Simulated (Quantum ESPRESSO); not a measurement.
# BeS, zinc blende or diamond type, strained in the (001) plane: a series in biaxial strain in the plane, part 2 of 6

What law, if any, do the results for BeS, zinc blende or diamond type, strained in the (001) plane follow against biaxial strain in the plane?

Quantum ESPRESSO 7.5; plane-wave DFT, PBE, GBRV ultrasoft pseudopotentials.

So far. Step 2 (Variable-cell relaxation of the reference):  The last row is no step: it is a fresh SCF in the final cell with a new plane-wave basis, -0 meV from the row before.

The structure was built from a prototype and need not be the compound's stable phase.

**3. Relaxing cell and ions, -4 %**

What the set-up leaves free in this member is relaxed.

File m0.relax.in:

```
&control
  prefix = 'm0.relax'
  outdir = './out'
  pseudo_dir = './pseudo'
  nstep = 40
  forc_conv_thr = 0.001
  calculation = 'vc-relax'
/
&system
  ibrav = 0
  nat = 4
  ntyp = 2
  ecutwfc = 50
  ecutrho = 250
  occupations = 'fixed'
/
&electrons
  conv_thr = 1e-10
  mixing_beta = 0.6
  electron_maxstep = 120
/
&ions
/
&cell
  cell_dofree = 'z'
  press_conv_thr = 0.3
/
ATOMIC_SPECIES
  Be  9.0122  be_pbe_v1.4.uspp.F.UPF
  S   32.0600  s_pbe_v1.4.uspp.F.UPF
CELL_PARAMETERS angstrom
  3.31104883008000 0.00000000000000 0.00000000000000
  0.00000000000000 3.31104883008000 0.00000000000000
  0.00000000000000 0.00000000000000 4.87754395200000
ATOMIC_POSITIONS crystal
  Be  0.000000000000 0.000000000000 0.000000000000
  S   0.500000000000 0.000000000000 0.249999986900
  Be  0.500000000000 0.500000000000 0.500000000000
  S   0.000000000000 0.500000000000 0.750000013100
K_POINTS automatic
  8 8 6 0 0 0
```

On the command line:

```bash
$ OMP_NUM_THREADS=1 mpirun -n 4 pw.x -nk 4 -in m0.relax.in > m0.relax.out
```

Log:

```text
[banner, memory and clock lines left out]
Program PWSCF v.7.5 starts
[citation notice left out]

[...]
Message from routine setup:
[...]
bravais-lattice index     =            0
     lattice parameter (alat)  =       6.2570  a.u.
     unit-cell volume          =     360.8519 (a.u.)^3
     number of atoms/cell      =            4
     number of atomic types    =            2
     number of electrons       =        20.00
     number of Kohn-Sham states=           10
     kinetic-energy cutoff     =      50.0000  Ry
     charge density cutoff     =     250.0000  Ry
     scf convergence threshold =      1.0E-10
     mixing beta               =       0.6000
     number of iterations used =            8  plain     mixing
     energy convergence thresh.=      1.0E-04
     force convergence thresh. =      1.0E-03
     press convergence thresh. =      3.0E-01
     Exchange-correlation=  SLA  PW   PBX  PBC
                           (   1   4   3   4   0   0   0)
     nstep                     =           40

[...]
PseudoPot. # 1 for Be read from file:
     ./pseudo/be_pbe_v1.4.uspp.F.UPF
     Pseudo is Ultrasoft, Zval =  4.0
     Generated by new atomic code, or converted to UPF format
     Using radial grid of  769 points,  6 beta functions with:
                l(1) =   0
                l(2) =   0
                l(3) =   0
                l(4) =   1
                l(5) =   1
                l(6) =   2
     Q(r) pseudized with 10 coefficients,  rinner =    1.000   1.000   1.000
                                                       1.000   1.000

     PseudoPot. # 2 for S  read from file:
     ./pseudo/s_pbe_v1.4.uspp.F.UPF
     Pseudo is Ultrasoft + core correction, Zval =  6.0
     Generated by new atomic code, or converted to UPF format
     Using radial grid of  907 points,  6 beta functions with:
                l(1) =   0
                l(2) =   0
                l(3) =   1
                l(4) =   1
                l(5) =   2
                l(6) =   2
     Q(r) pseudized with  8 coefficients,  rinner =    1.300   1.300   1.300
                                                       1.300   1.300

     atomic species   valence    mass     pseudopotential
     Be                4.00     9.01220     Be( 1.00)
     S                 6.00    32.06000     S ( 1.00)

      8 Sym. Ops. (no inversion) found

[...]
number of k points=    60
[...]
Dense  grid:    23999 G-vectors     FFT dimensions: (  32,  32,  48)

     Smooth grid:    17181 G-vectors     FFT dimensions: (  30,  30,  45)

     Initial potential from superposition of free atoms

     starting charge      19.9996, renormalised to      20.0000
     Starting wfcs are   18 randomized atomic wfcs

     per-process dynamical memory:    30.7 Mb

     Self-consistent Calculation

     iteration #  1     ecut=    50.00 Ry     beta= 0.60
     Davidson diagonalization with overlap
     ethr =  1.00E-02,  avg # of iterations =  2.0

     Threshold (ethr) on eigenvalues was too large:
     Diagonalizing with lowered threshold

     Davidson diagonalization with overlap
     ethr =  4.66E-04,  avg # of iterations =  1.9

     total energy              =    -104.98654236 Ry
     estimated scf accuracy    <       0.09560058 Ry

     iteration #  2     ecut=    50.00 Ry     beta= 0.60
[...]
total energy              =    -104.99312806 Ry
     estimated scf accuracy    <       0.00814166 Ry

     iteration #  3     ecut=    50.00 Ry     beta= 0.60
[...]
total energy              =    -104.99387988 Ry
     estimated scf accuracy    <       0.00042366 Ry

     iteration #  4     ecut=    50.00 Ry     beta= 0.60
[...]
total energy              =    -104.99409787 Ry
     estimated scf accuracy    <       0.00002538 Ry

     iteration #  5     ecut=    50.00 Ry     beta= 0.60
[...]
total energy              =    -104.99417386 Ry
     estimated scf accuracy    <       0.00002887 Ry

     iteration #  6     ecut=    50.00 Ry     beta= 0.60
[...]
total energy              =    -104.99408953 Ry
     estimated scf accuracy    <       0.00019322 Ry

[...]
iteration # 12     ecut=    50.00 Ry     beta= 0.60
[...]
total energy              =    -104.99410812 Ry
     estimated scf accuracy    <          5.8E-09 Ry

     iteration # 13     ecut=    50.00 Ry     beta= 0.60
[...]
total energy              =    -104.99410812 Ry
     estimated scf accuracy    <          1.4E-09 Ry

     iteration # 14     ecut=    50.00 Ry     beta= 0.60
[...]
total energy              =    -104.99410812 Ry
     estimated scf accuracy    <          2.0E-10 Ry

     iteration # 15     ecut=    50.00 Ry     beta= 0.60
[...]
End of self-consistent calculation

          k = 0.0000 0.0000 0.0000 (  2153 PWs)   bands (ev):

   -92.3338 -92.3337  -7.8498  -5.5974   0.7463   3.6582   3.6582   6.1230
     6.3731   6.3731

          k = 0.0000 0.0000 0.1131 (  2141 PWs)   bands (ev):

   -92.3338 -92.3337  -7.7414  -5.8238   1.1121   3.7802   3.7802   5.6482
     6.0687   6.0687

[...]
highest occupied level (ev):     6.3731

!    total energy              =    -104.99410812 Ry
     estimated scf accuracy    <          3.7E-11 Ry

     The total energy is the sum of the following terms:
     one-electron contribution =     -31.54952787 Ry
     hartree contribution      =      15.59833080 Ry
     xc contribution           =     -27.28711763 Ry
     ewald contribution        =     -61.75579342 Ry

     convergence has been achieved in  15 iterations

     Forces acting on atoms (cartesian axes, Ry/au):

     atom    1 type  1   force =     0.00000000    0.00000000    0.00000000
     atom    2 type  2   force =     0.00000000    0.00000000    0.00000047
     atom    3 type  1   force =     0.00000000    0.00000000    0.00000000
     atom    4 type  2   force =     0.00000000    0.00000000   -0.00000047

     Total force =     0.000001     Total SCF correction =     0.000001
     SCF correction compared to forces is large: reduce conv_thr to get better values

     Computing stress (Cartesian axis) and pressure

          total   stress  (Ry/bohr**3)                   (kbar)     P=       88.28
   0.00070070   0.00000000   0.00000000          103.08        0.00        0.00
   0.00000000   0.00070070   0.00000000            0.00      103.08        0.00
   0.00000000   0.00000000   0.00039897            0.00        0.00       58.69

     BFGS Geometry Optimization
     Energy error            =      1.4E-03 Ry
     Gradient error          =      4.7E-07 Ry/Bohr
     Cell gradient error     =      5.9E+01 kbar

     number of scf cycles    =   1
     number of bfgs steps    =   0

     enthalpy           new  =    -104.9941081179 Ry

     new trust radius        =       0.0378944997 bohr
     new conv_thr            =            1.0E-10 Ry

     new unit-cell volume =    364.45111 a.u.^3 (    54.00608 Ang^3 )
     density =      2.52572 g/cm^3

CELL_PARAMETERS (angstrom)
   3.311048830   0.000000000   0.000000000
   0.000000000   3.311048830   0.000000000
   0.000000000   0.000000000   4.926193957

ATOMIC_POSITIONS (crystal)
Be               0.0000000000        0.0000000000        0.0000000000
S                0.5000000000        0.0000000000        0.2500000375
Be               0.5000000000        0.5000000000        0.5000000000
S                0.0000000000        0.5000000000        0.7499999625

[...]
NEW-OLD atomic charge density approx. for the potential
     New effective cutoffs (rho, wfc):  249.21   50.00

     per-process dynamical memory:    55.9 Mb

[...]
!    total energy              =    -104.99529860 Ry
[...]
Total force =     0.000000     Total SCF correction =     0.000000
[...]
number of bfgs steps    =   1
[...]
new trust radius        =       0.0565603748 bohr
[...]
!    total energy              =    -104.99618151 Ry
[...]
Total force =     0.000000     Total SCF correction =     0.000000
[...]
number of bfgs steps    =   2
[...]
new trust radius        =       0.0184735645 bohr
[...]
!    total energy              =    -104.99624062 Ry
[...]
Total force =     0.000000     Total SCF correction =     0.000000
[...]
Self-consistent Calculation

     iteration #  1     ecut=    50.00 Ry     beta= 0.60
     Davidson diagonalization with overlap
     ethr =  1.00E-06,  avg # of iterations = 10.7

     total energy              =    -104.99053256 Ry
     estimated scf accuracy    <       0.09302306 Ry

[...]
iteration # 11     ecut=    50.00 Ry     beta= 0.60
[...]
End of self-consistent calculation

          k = 0.0000 0.0000 0.0000 (  2193 PWs)   bands (ev):

   -92.7922 -92.7921  -7.9955  -5.9497   0.4235   3.5759   3.5759   5.6376
     6.0806   6.0806

          k = 0.0000 0.0000 0.1099 (  2197 PWs)   bands (ev):

   -92.7922 -92.7921  -7.8957  -6.1510   0.7679   3.6896   3.6896   5.1731
     5.8047   5.8047

[...]
highest occupied level (ev):     6.0806

!    total energy              =    -104.99624378 Ry
     estimated scf accuracy    <          2.1E-13 Ry

     The total energy is the sum of the following terms:
     one-electron contribution =     -32.32476538 Ry
     hartree contribution      =      15.73674397 Ry
     xc contribution           =     -27.22712118 Ry
     ewald contribution        =     -61.18110119 Ry

     convergence has been achieved in  11 iterations

     Forces acting on atoms (cartesian axes, Ry/au):

     atom    1 type  1   force =     0.00000000    0.00000000    0.00000000
     atom    2 type  2   force =     0.00000000    0.00000000   -0.00000018
     atom    3 type  1   force =     0.00000000    0.00000000    0.00000000
     atom    4 type  2   force =     0.00000000    0.00000000    0.00000018

     Total force =     0.000000     Total SCF correction =     0.000001
     SCF correction compared to forces is large: reduce conv_thr to get better values

     Computing stress (Cartesian axis) and pressure

          total   stress  (Ry/bohr**3)                   (kbar)     P=       52.91
   0.00053857  -0.00000000   0.00000000           79.23       -0.00        0.00
  -0.00000000   0.00053857   0.00000000           -0.00       79.23        0.00
   0.00000000   0.00000000   0.00000180            0.00        0.00        0.26

[...]
```

Elapsed: 56 s, on 4 MPI ranks of Intel Xeon Platinum 8488C (Sapphire Rapids), shared host; peak memory 0.37 GiB.

Step by step:

```
step  energy less that of the first step (eV)  largest force (eV/Å)  volume (Å³)
   1                                   0.0000                0.0000        53.47
   2                                  -0.0162                0.0000        54.01
   3                                  -0.0282                0.0000        54.81
   4                                  -0.0290                0.0000        55.07
   5                                  -0.0291                0.0000        55.07
```

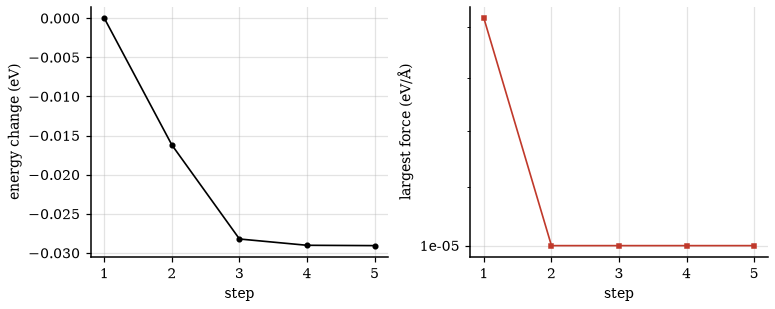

Energy and largest force along the relaxation.

```
conventional cell, symmetrised  before  after  change
                         a (Å)   3.311  3.311  -0.0 %
                         b (Å)   3.311  3.311  -0.0 %
                         c (Å)   4.878  5.023  +3.0 %
              volume (Å³/atom)   13.37  13.77  +3.0 %
```

Final coordinates:

```xyz
4
Lattice="3.3110 0.0000 0.0000 0.0000 3.3110 0.0000 0.0000 0.0000 5.0232" Properties=species:S:1:pos:R:3 pbc="T T T"
Be    0.0000    0.0000    0.0000
S     1.6555    0.0000    1.2558
Be    1.6555    1.6555    2.5116
S     0.0000    1.6555    3.7674
```

 The last row is no step: it is a fresh SCF in the final cell with a new plane-wave basis, -0 meV from the row before.

Read from the output:

* free energy: -1428.5467 eV
* valence top, on the run's zero: 6.081 eV

**4. Ground state, -4 %**

The self-consistent run of this member.

File m0.scf.in:

```
&control
  prefix = 'm0.scf'
  outdir = './out'
  pseudo_dir = './pseudo'
  calculation = 'scf'
  tprnfor = .true.
/
&system
  ibrav = 0
  nat = 4
  ntyp = 2
  ecutwfc = 40
  ecutrho = 200
  occupations = 'fixed'
  nbnd = 14
/
&electrons
  conv_thr = 1e-09
  mixing_beta = 0.6
  electron_maxstep = 120
/
ATOMIC_SPECIES
  Be  9.0122  be_pbe_v1.4.uspp.F.UPF
  S   32.0600  s_pbe_v1.4.uspp.F.UPF
CELL_PARAMETERS angstrom
  3.31104883000000 0.00000000000000 0.00000000000000
  0.00000000000000 3.31104883000000 0.00000000000000
  0.00000000000000 0.00000000000000 5.02317971500000
ATOMIC_POSITIONS crystal
  Be  0.000000000000 0.000000000000 0.000000000000
  S   0.500000000000 0.000000000000 0.249999995900
  Be  0.500000000000 0.500000000000 0.500000000000
  S   0.000000000000 0.500000000000 0.750000004100
K_POINTS automatic
  8 8 6 0 0 0
```

On the command line:

```bash
$ OMP_NUM_THREADS=1 mpirun -n 4 pw.x -nk 4 -in m0.scf.in > m0.scf.out
```

Log:

```text
[banner, memory and clock lines left out]
Program PWSCF v.7.5 starts
[citation notice left out]

[...]
Message from routine setup:
[...]
bravais-lattice index     =            0
     lattice parameter (alat)  =       6.2570  a.u.
     unit-cell volume          =     371.6263 (a.u.)^3
     number of atoms/cell      =            4
     number of atomic types    =            2
     number of electrons       =        20.00
     number of Kohn-Sham states=           14
     kinetic-energy cutoff     =      40.0000  Ry
     charge density cutoff     =     200.0000  Ry
     scf convergence threshold =      1.0E-09
     mixing beta               =       0.6000
     number of iterations used =            8  plain     mixing
     Exchange-correlation=  SLA  PW   PBX  PBC
                           (   1   4   3   4   0   0   0)

[...]
PseudoPot. # 1 for Be read from file:
     ./pseudo/be_pbe_v1.4.uspp.F.UPF
     Pseudo is Ultrasoft, Zval =  4.0
     Generated by new atomic code, or converted to UPF format
     Using radial grid of  769 points,  6 beta functions with:
                l(1) =   0
                l(2) =   0
                l(3) =   0
                l(4) =   1
                l(5) =   1
                l(6) =   2
     Q(r) pseudized with 10 coefficients,  rinner =    1.000   1.000   1.000
                                                       1.000   1.000

     PseudoPot. # 2 for S  read from file:
     ./pseudo/s_pbe_v1.4.uspp.F.UPF
     Pseudo is Ultrasoft + core correction, Zval =  6.0
     Generated by new atomic code, or converted to UPF format
     Using radial grid of  907 points,  6 beta functions with:
                l(1) =   0
                l(2) =   0
                l(3) =   1
                l(4) =   1
                l(5) =   2
                l(6) =   2
     Q(r) pseudized with  8 coefficients,  rinner =    1.300   1.300   1.300
                                                       1.300   1.300

     atomic species   valence    mass     pseudopotential
     Be                4.00     9.01220     Be( 1.00)
     S                 6.00    32.06000     S ( 1.00)

      8 Sym. Ops. (no inversion) found

[...]
number of k points=    60
[...]
Dense  grid:    17711 G-vectors     FFT dimensions: (  30,  30,  45)

     Smooth grid:    12687 G-vectors     FFT dimensions: (  25,  25,  40)

     Initial potential from superposition of free atoms

     starting charge      19.9996, renormalised to      20.0000
     Starting wfcs are   18 randomized atomic wfcs

     per-process dynamical memory:    24.2 Mb

     Self-consistent Calculation

     iteration #  1     ecut=    40.00 Ry     beta= 0.60
     Davidson diagonalization with overlap
     ethr =  1.00E-02,  avg # of iterations =  3.8

     Threshold (ethr) on eigenvalues was too large:
     Diagonalizing with lowered threshold

     Davidson diagonalization with overlap
     ethr =  4.41E-04,  avg # of iterations =  2.2

     total energy              =    -104.98963318 Ry
     estimated scf accuracy    <       0.09143936 Ry

     iteration #  2     ecut=    40.00 Ry     beta= 0.60
[...]
total energy              =    -104.99499272 Ry
     estimated scf accuracy    <       0.00730887 Ry

     iteration #  3     ecut=    40.00 Ry     beta= 0.60
[...]
total energy              =    -104.99562216 Ry
     estimated scf accuracy    <       0.00028961 Ry

     iteration #  4     ecut=    40.00 Ry     beta= 0.60
[...]
c_bands:  1 eigenvalues not converged
[...]
total energy              =    -104.99572919 Ry
     estimated scf accuracy    <       0.00001635 Ry

     iteration #  5     ecut=    40.00 Ry     beta= 0.60
[...]
total energy              =    -104.99573678 Ry
     estimated scf accuracy    <       0.00000166 Ry

     iteration #  6     ecut=    40.00 Ry     beta= 0.60
[...]
total energy              =    -104.99573719 Ry
     estimated scf accuracy    <       0.00000006 Ry

     iteration #  7     ecut=    40.00 Ry     beta= 0.60
[...]
total energy              =    -104.99573722 Ry
     estimated scf accuracy    <          4.5E-09 Ry

     iteration #  8     ecut=    40.00 Ry     beta= 0.60
[...]
End of self-consistent calculation

          k = 0.0000 0.0000 0.0000 (  1563 PWs)   bands (ev):

   -92.7974 -92.7970  -7.9953  -5.9493   0.4236   3.5762   3.5762   5.6378
     6.0808   6.0808   9.3769  11.2446  11.5832  11.5832

          k = 0.0000 0.0000 0.1099 (  1583 PWs)   bands (ev):

   -92.7976 -92.7971  -7.8955  -6.1506   0.7680   3.6899   3.6899   5.1733
     5.8050   5.8050   9.5536  11.3732  11.4470  12.0400

[...]
highest occupied, lowest unoccupied level (ev):     6.0808    8.7860

!    total energy              =    -104.99573722 Ry
     estimated scf accuracy    <          4.0E-10 Ry

     The total energy is the sum of the following terms:
     one-electron contribution =     -32.32311544 Ry
     hartree contribution      =      15.73439300 Ry
     xc contribution           =     -27.22591357 Ry
     ewald contribution        =     -61.18110121 Ry

     convergence has been achieved in   8 iterations

     Forces acting on atoms (cartesian axes, Ry/au):

     atom    1 type  1   force =     0.00000000    0.00000000    0.00000000
     atom    2 type  2   force =     0.00000000    0.00000000    0.00001428
     atom    3 type  1   force =     0.00000000    0.00000000    0.00000000
     atom    4 type  2   force =     0.00000000    0.00000000   -0.00001428

     Total force =     0.000020     Total SCF correction =     0.000002

[...]
```

It took 8.7 s on 4 MPI ranks; peak memory 0.31 GiB; 33 s of CPU time.

Numbers from this step:

```
free energy                          : -1428.5398 eV
conduction bottom, on the run's zero : 8.786 eV
gap by band count                    : 2.705 eV
```

(Part 2 of 6 ends here.)

[Logs are printed without paths, hosts, clocks, repeated set-up lines and the standing remarks that a program may print on its own settings, such as how far it seeks lower states.]

[Hosts, paths, dates, database ids (printed as entryN), source tags and the programs' standing remarks are cut or masked in the printed files.]

[Maps of the electrostatic potential energy from the unnamed code leave out the sawtooth potential of an applied field or a dipole correction, so their vacuum need not be flat; planar profiles and work functions include it.]
